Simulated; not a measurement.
# Se_i (6-fold void) (0) in a 72-atom cell of CdSe (P6_3mc)

How does the lattice of CdSe (P6_3mc) respond to Se_i (6-fold void) at charge 0, and which states lie at the filling edge? The model is a cell of 72 host atoms with 1 Se put in.

Method: plane-wave PAW DFT, r2SCAN; relaxation and single points of a defect supercell.

## Step 1: Starting point

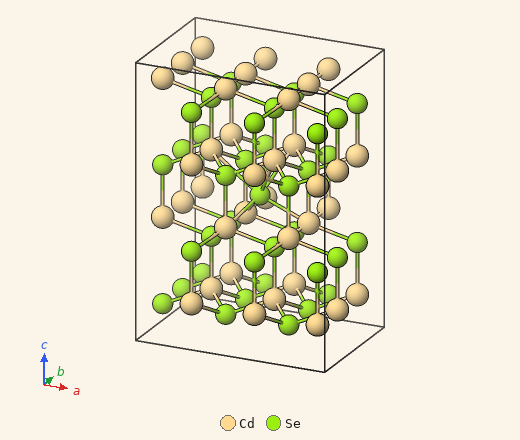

The cell as given, slightly off an axis (cadmium orange, selenium green). Bonds to atoms that aren't drawn are left out.

The cell holds 73 atoms: 36 Cd and 37 Se. Cell: a = 13.023 Å, b = 13.023 Å, c = 14.159 Å, α = 90.0°, β = 90.0°, γ = 120.0°. It derives from CdSe (space group P6_3mc). Nearest the centre at fractional (0.667, 0.667, 0.344): Se73 at 0.00 Å, Cd66 at 2.84 Å, Se68 at 2.84 Å, Se44 at 2.84 Å, Cd42 at 2.84 Å, Cd34 at 2.84 Å, Se36 at 2.84 Å, Se67 at 3.34 Å.

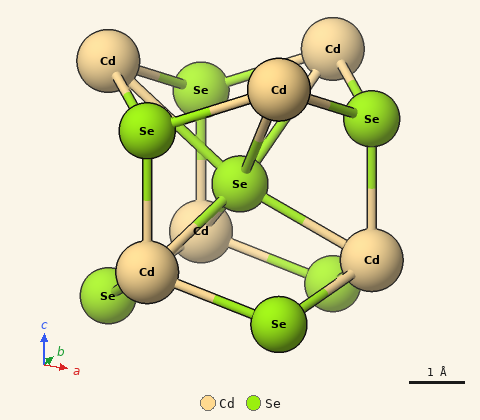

The atoms within 5 Å of the centre.

As a file:

```xyz
73
Lattice="13.0227 0.0000 0.0000 -6.5113 11.2780 0.0000 0.0000 0.0000 14.1593" Properties=species:S:1:pos:R:3 pbc="T T T"
Cd    0.0000    2.5062    0.0004
Cd    2.1704    1.2531    3.5402
Se    0.0000    2.5062    2.6615
Se    2.1704    1.2531    6.2014
Cd    0.0000    2.5062    7.0801
Cd    2.1704    1.2531   10.6199
Se    0.0000    2.5062    9.7412
Se    2.1704    1.2531   13.2810
Cd   -2.1704    6.2655    0.0004
Cd    0.0000    5.0124    3.5402
Se   -2.1704    6.2655    2.6615
Se    0.0000    5.0124    6.2014
Cd   -2.1704    6.2655    7.0801
Cd    0.0000    5.0124   10.6199
Se   -2.1704    6.2655    9.7412
Se    0.0000    5.0124   13.2810
Cd   -4.3409   10.0249    0.0004
Cd   -2.1704    8.7718    3.5402
Se   -4.3409   10.0249    2.6615
Se   -2.1704    8.7718    6.2014
Cd   -4.3409   10.0249    7.0801
Cd   -2.1704    8.7718   10.6199
Se   -4.3409   10.0249    9.7412
Se   -2.1704    8.7718   13.2810
Cd    4.3409    2.5062    0.0004
Cd    6.5113    1.2531    3.5402
Se    4.3409    2.5062    2.6615
Se    6.5113    1.2531    6.2014
Cd    4.3409    2.5062    7.0801
Cd    6.5113    1.2531   10.6199
Se    4.3409    2.5062    9.7412
Se    6.5113    1.2531   13.2810
Cd    2.1704    6.2655    0.0004
Cd    4.3409    5.0124    3.5402
Se    2.1704    6.2655    2.6615
Se    4.3409    5.0124    6.2014
Cd    2.1704    6.2655    7.0801
Cd    4.3409    5.0124   10.6199
Se    2.1704    6.2655    9.7412
Se    4.3409    5.0124   13.2810
Cd    0.0000   10.0249    0.0004
Cd    2.1704    8.7718    3.5402
Se    0.0000   10.0249    2.6615
Se    2.1704    8.7718    6.2014
Cd    0.0000   10.0249    7.0801
Cd    2.1704    8.7718   10.6199
Se    0.0000   10.0249    9.7412
Se    2.1704    8.7718   13.2810
Cd    8.6818    2.5062    0.0004
Cd   10.8522    1.2531    3.5402
Se    8.6818    2.5062    2.6615
Se   10.8522    1.2531    6.2014
Cd    8.6818    2.5062    7.0801
Cd   10.8522    1.2531   10.6199
Se    8.6818    2.5062    9.7412
Se   10.8522    1.2531   13.2810
Cd    6.5113    6.2655    0.0004
Cd    8.6818    5.0124    3.5402
Se    6.5113    6.2655    2.6615
Se    8.6818    5.0124    6.2014
Cd    6.5113    6.2655    7.0801
Cd    8.6818    5.0124   10.6199
Se    6.5113    6.2655    9.7412
Se    8.6818    5.0124   13.2810
Cd    4.3409   10.0249    0.0004
Cd    6.5113    8.7718    3.5402
Se    4.3409   10.0249    2.6615
Se    6.5113    8.7718    6.2014
Cd    4.3409   10.0249    7.0801
Cd    6.5113    8.7718   10.6199
Se    4.3409   10.0249    9.7412
Se    6.5113    8.7718   13.2810
Se    4.3409    7.5187    4.8708
```

The host's dielectric constants go in as inputs: (8.02, 8.02, 8.09) for the electrons alone, (11.43, 11.43, 12.09) with the ions, computed on the host (DFPT, PBEsol, on the r2SCAN cell), and a cell off the functional's own equilibrium shifts the ionic part.

The cell's shortest repeat is 13.0 Å.

## Step 2: Relaxing the atoms, r2SCAN

Each atom starts 0.05 Å or so off its site in a random direction: a symmetric start keeps its symmetry, and would miss off-centre moves and Jahn–Teller distortions. Forces are taken at one point at (¼, ¼, ¼).

q0.relax/input.yaml reads:

```yaml
crystal:
  lattice:
    - [4.34089839, 0.0, 0.0]
    - [-2.17044919, 3.75932828, 0.0]
    - [0.0, 0.0, 7.07966347]
  atoms:
    - { symbol: Cd, position: [0.33333333, 0.66666667, 5.722e-05] }
    - { symbol: Cd, position: [0.66666667, 0.33333333, 0.50005722] }
    - { symbol: Se, position: [0.33333333, 0.66666667, 0.37594278] }
    - { symbol: Se, position: [0.66666667, 0.33333333, 0.87594278] }
  supercell: [3, 3, 2]
  defects:
    - { interstitial: { symbol: Se, position: [0.666667, 0.666667, 0.344] } }
basis:
  ecutwfc: 500
  xc_grid: 2
hamiltonian:
  xc: r2scan
  pseudopotentials: { kind: paw, paw: { folder: soft_1 } }
kpoints:
  mp_grid: { grid: [1, 1, 1], shift: [0.25, 0.25, 0.25] }
scf:
  occupations: { method: fixed }
  max_iter: 80
output:
  forces: true
  charged_corrections:
    epsilon: [8.02, 8.02, 8.09]
    static_epsilon: [11.43, 11.43, 12.09]
relax:
  f_tol: 0.02
  max_steps: 80
  random_displacement: { amplitude: 0.05, seed: 6055 }
checkpoint:
  write: "../q0.relax.run"
  compress: false
  write_wavefunctions: true
  write_every: 100000
```

Launch:

```
$ dft run input.yaml --threads 32 --pin off --max-ram 56524MiB --backend cuda --events-out ev --progress --plain --runs-dir out --max-vram 78GiB
```

The log of the run:

```text
[... repeated set-up lines and file paths are left out, and long positions are rounded to six places ...]
Engine: dft, aarch64-unknown-linux-gnu
[...]
Pseudopotential: Cd, paw, valence charge 20, recommended cutoff 500 eV (meta_gga), soft_1/Cd.paw
Pseudopotential: Se, paw, valence charge 16, recommended cutoff 500 eV (meta_gga), soft_1/Se.paw
Functional definition: r2SCAN
[...]
Crystal: 73 atoms, lattice volume = 2079.577 Å³
Basis set: ecut = 500 eV, 52785 PW (Γ), exchange–correlation on 192×192×216 points (8 copies of the dense FFT grid, shifted against one another)
Bands: 788, of which v1, the nominal top of the filled ones, is band 656 counted from 1 (655 counted from 0)
[...]
k-points: 1
[...]
Functional: x = r2scan, c = r2scan; τ floored in thin density (d = 2e-4 eV/Å³)
[...]
SCF 1 converged in 13 iterations: F = -500399.580476 eV  dr2 = 3.39e-7
[...]
relax step   1: F+E_penalty+E_count = -500399.58047600 eV  Δ(F+E_penalty+E_count) = +0.000e0 eV  max|allowed force component| = 1.146e0 eV/Å  Δτ_max = 0.0000 Å  (13 SCF iters, dr2 threshold 1.00e-5 eV [...]
[... the SCF cycles and remarks between the steps are left out from here to the last step ...]
relax step   9: F+E_penalty+E_count = -500402.12865804 eV  Δ(F+E_penalty+E_count) = -1.238e-1 eV  max|allowed force component| = 3.155e-1 eV/Å  Δτ_max = 0.2000 Å  (6 SCF iters, dr2 threshold 4.78e-5 e [...]
relax step  10: F+E_penalty+E_count = -500402.22571017 eV  Δ(F+E_penalty+E_count) = -9.705e-2 eV  max|allowed force component| = 2.680e-1 eV/Å  Δτ_max = 0.1986 Å  (6 SCF iters, dr2 threshold 6.26e-5 e [...]
[...]
relax step  14: F+E_penalty+E_count = -500402.31473602 eV  Δ(F+E_penalty+E_count) = -1.099e-3 eV  max|allowed force component| = 1.150e-2 eV/Å  Δτ_max = 0.0232 Å  (8 SCF iters, accepted)
[...]
SCF converged after 2 iterations
[...]
```

Run time: 29 s. Hardware: 1 × NVIDIA GB200 with 32 threads of Arm Neoverse V2, shared host; peak memory 4 GiB; 65 s of CPU time.

Relaxation path:

| step | energy less that of the first step (eV) | largest force component (eV/Å) |
| --- | --- | --- |
| 1 | 0.0000 | 1.1456 |
| 2 | -0.9813 | 0.5027 |
| 3 | -1.4443 | 0.8753 |
| 4 | -1.6204 | 0.7373 |
| 5 | -1.8199 | 0.6062 |
| 6 | -2.0363 | 0.5485 |
| 7 | -2.2478 | 0.3888 |
| 8 | -2.4244 | 0.3084 |
| 9 | -2.5482 | 0.3155 |
| 10 | -2.6452 | 0.2680 |
| 11 | -2.7094 | 0.2403 |
| 12 | -2.7325 | 0.0952 |
| 13 | -2.7332 | 0.0424 |
| 14 | -2.7343 | 0.0115 |

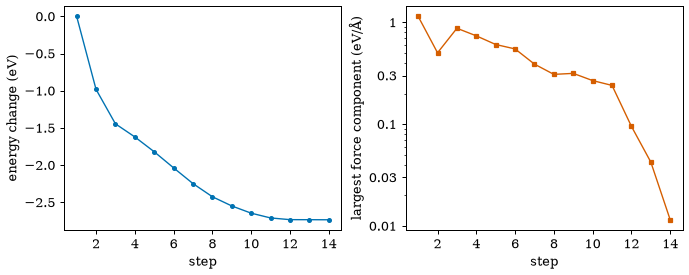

Energy and largest force along the relaxation.

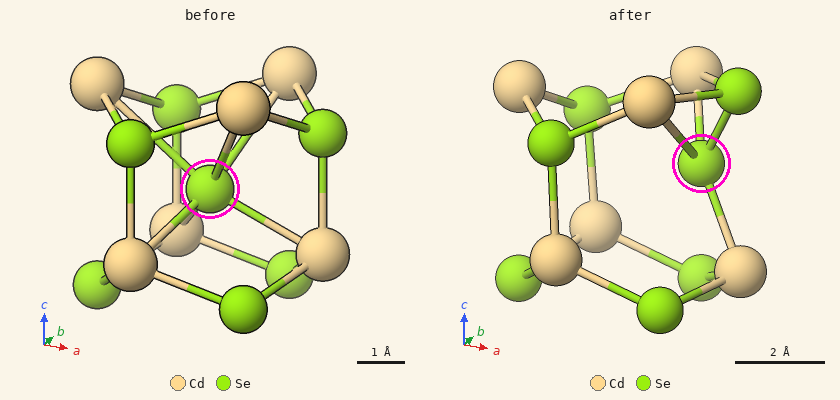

Before and after: the atoms that start within 5 Å of the centre. Se73, which moves most, is ringed if it is among them.

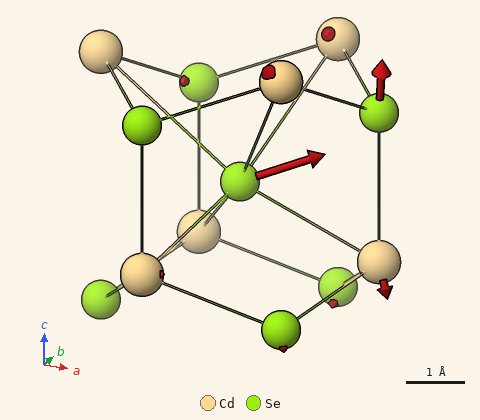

Displacements in the relaxation from the typed sites near the centre, scaled; the longest in the cell stands for 1.75 Å.

The atoms that moved most (Å, from the sites as typed, ahead of the random displacement):

| atom | dx | dy | dz | length |
| --- | --- | --- | --- | --- |
| Se73 | 1.109 | 1.257 | 0.516 | 1.754 |
| Se68 | 0.342 | -0.282 | 1.049 | 1.138 |
| Cd66 | 0.090 | 0.066 | -0.490 | 0.503 |
| Cd61 | 0.061 | -0.395 | 0.236 | 0.464 |
| Cd69 | -0.377 | 0.170 | 0.014 | 0.414 |
| Se63 | -0.010 | -0.196 | 0.219 | 0.294 |
| Cd21 | 0.202 | 0.118 | 0.103 | 0.256 |
| Cd70 | -0.008 | -0.066 | -0.238 | 0.247 |

The largest force component ends at 0.0115 eV/Å, within the tolerance of 0.02 eV/Å. The energy fell by 2.73 eV, counted from the randomly displaced start.

Neighbours of Se73 at the end:

| atom | distance (Å) |
| --- | --- |
| Se68 | 2.350 |
| Cd66 | 2.606 |
| Cd69 | 2.671 |
| Se67 | 3.404 |
| Se44 | 3.612 |
| Cd61 | 3.663 |
| Cd42 | 3.754 |
| Se59 | 3.993 |
| Se36 | 3.997 |

Among the atoms that came to bonding distance: Se68–Se73 2.35 Å (from 2.84).

## Step 3: Single point on the relaxed structure

Defect states can disperse in a cell of this size, so the energy is taken again at a 2×2×2 shifted mesh, on the relaxed structure. This run also reports how far each state near the gap is spread.

The sampling is now a 2×2×2 shifted mesh.

q0.point/input.yaml reads:

```yaml
crystal:
  checkpoint: "../q0.relax.run"
  host: checkpoint
basis:
  ecutwfc: 500
  xc_grid: 2
hamiltonian:
  xc: r2scan
  pseudopotentials: { kind: paw, paw: { folder: soft_1 } }
kpoints:
  mp_grid: { grid: [2, 2, 2], shift: [0.5, 0.5, 0.5] }
scf:
  occupations: { method: fermi_dirac, width: 0.01 }
  max_iter: 80
output:
  forces: true
  eigenvalues: true
  charged_corrections:
    epsilon: [8.02, 8.02, 8.09]
    static_epsilon: [11.43, 11.43, 12.09]
    defect_position: [0.666667, 0.666667, 0.344]
  eigenstates: { localisation: true }
  populations: true
  band_densities: [{ bands: [v1, v1] }, { bands: [c1, c1] }]
  write_density: true
  write_potential: true
  volumetric_format: npy
  elf: true
checkpoint:
  read: "../q0.relax.run"
  write: "../q0.point.run"
  compress: false
  write_wavefunctions: false
  write_every: 100000
```

The log of the run:

```text
crystal.checkpoint: the structure is that of <dir>, a `relax` run, at its step 14: its result, under r2scan at a charge of 0 e; 73 atoms read, 0 with a starting moment; crystal.structure_sha256 for th [...]
[...]
Crystal: 73 atoms, lattice volume = 2079.577 Å³
Basis set: ecut = 500 eV, 52785 PW (Γ), exchange–correlation on 192×192×216 points (8 copies of the dense FFT grid, shifted against one another)
Bands: 788, of which v1, the nominal top of the filled ones, is band 656 counted from 1 (655 counted from 0)
[...]
SCF iter   2: F=—  HF=-500401.370819 eV  |F-HF|=—  |Δ(HF+E_count)|=   1.14e-2  Δρ=4.17e-4  dr2=3.73e-3  dr2_τ=4.97e-5  ethr=9.84e-7  ⟨swp⟩=2.0  Hψ=3378  notcnv=0
[...]
SCF iter   6: F=—  HF=-500401.386740 eV  |F-HF|=—  |Δ(HF+E_count)|=   1.65e-6  Δρ=2.88e-6  dr2=3.09e-7  dr2_τ=1.09e-8  ethr=1.94e-10  ⟨swp⟩=2.0  Hψ=5200  notcnv=0
SCF iter   7: F=-500401.386740 eV  HF=-500401.386740 eV  |F-HF|=1.01e-8  |Δ(HF+E_count)|=   1.17e-7  Δρ=1.20e-6  dr2=3.21e-8  dr2_τ=8.34e-10  ethr=7.62e-12  ⟨swp⟩=10.0  Hψ=30723  notcnv=0
SCF 1 converged in 7 iterations: F = -500401.386740 eV  dr2 = 3.21e-8
[...]
SCF converged after 7 iterations
[...]
--- Löwdin populations: 73 sites ---
[...]
spilling = 0.004909 (of n_electrons = 1312.000000)
--- Band densities, each state counted as filled ---
[...]
```

Run time: 13 s. Hardware: 1 × NVIDIA GB200 with 32 threads; peak memory 6.1 GiB.

Under r2SCAN at a 2×2×2 shifted mesh the largest force component on this structure is 0.03 eV/Å.

States next to the filling edge at the first k-point, on the run's own zero (eigenstates.tsv). The participation number counts the atoms that a state is spread over, of 73; bands count from 0.

| spin | band | energy (eV) | occupation | participation | largest share on | share |
| --- | --- | --- | --- | --- | --- | --- |
| both | 650 | 6.339 | 2.00 | 47.8 | Se47 | 0.04 |
| both | 651 | 6.374 | 2.00 | 48.6 | Se52 | 0.03 |
| both | 652 | 6.498 | 2.00 | 50.0 | Se40 | 0.03 |
| both | 653 | 6.550 | 2.00 | 51.0 | Se47 | 0.03 |
| both | 654 | 7.009 | 2.00 | 6.5 | Se68 | 0.31 |
| both | 655 | 7.059 | 2.00 | 4.5 | Se73 | 0.42 |
| both | 656 | 9.082 | 0.00 | 72.1 | Cd34 | 0.02 |
| both | 657 | 9.569 | 0.00 | 35.7 | Se73 | 0.10 |
| both | 658 | 9.670 | 0.00 | 64.6 | Cd2 | 0.03 |
| both | 659 | 9.796 | 0.00 | 28.3 | Se73 | 0.12 |
| both | 660 | 9.976 | 0.00 | 61.7 | Se73 | 0.04 |

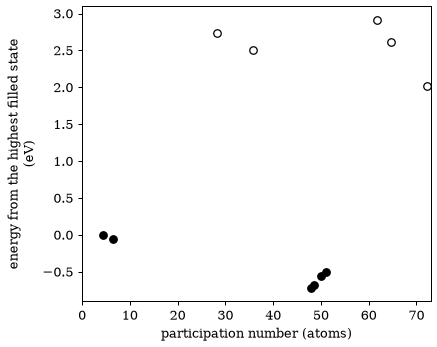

States next to the filling edge at the first k-point: energy against spread. Filled marks are occupied, open marks empty.

Under r2SCAN at the first k-point of a 2×2×2 shifted mesh, the highest filled state is spread over 4 of 73 atoms, and the lowest empty one, 2.02 eV above it, is spread over 72 of 73 atoms.

## Step 4: Results

```
charge                                                                 : 0
total moment                                                           : none, the run has no spin polarisation
energy gained in the first finished relaxation of this state as set up : 2.73 eV, from the start as set up
largest displacement from the places given at the start                : 1.75 Å
neighbours of Se73                                                     : Se 2.35, Cd 2.61, Cd 2.67, Se 3.40, Se 3.61, Cd 3.66 Å
highest filled state at the first k-point                              : spread over 4 of 73 atoms
lowest empty state at the first k-point                                : 2.02 eV above it, spread over 72 of 73 atoms
```

In words: At charge 0 the cell relaxes by 2.73 eV from its start (a figure that depends in part on that start) in its first finished relaxation; after the last one (r2SCAN) atoms stand up to 1.75 Å from the places given at the start; at the first k-point the highest filled state is spread over 4 of 73 atoms and the lowest empty one lies 2.02 eV above it. The energy fell by 2.734 eV from the randomly displaced start; against the sites as typed, Se73 ends farthest off, by 1.75 Å. Se73 ends 1.76 Å from where it was put, so the defect's name tells the start alone. Limits: r2SCAN makes the gap too small and tends to spread out bound carriers; spin–orbit coupling, which can matter with heavy atoms, is left out.

[Logs are printed without paths, hosts, clocks, repeated set-up lines and the standing remarks that a program may print on its own settings, such as how far it seeks lower states.]

[Hosts, paths, dates, database ids (printed as entryN), source tags and the programs' standing remarks are cut or masked in the printed files.]

[A defect's name tells the site on which it was built; relaxed atoms can leave that site.]

[For some hosts the program warned that the k-mesh of the response run may be too coarse for force constants and the static dielectric constant; such warnings are not shown here.]
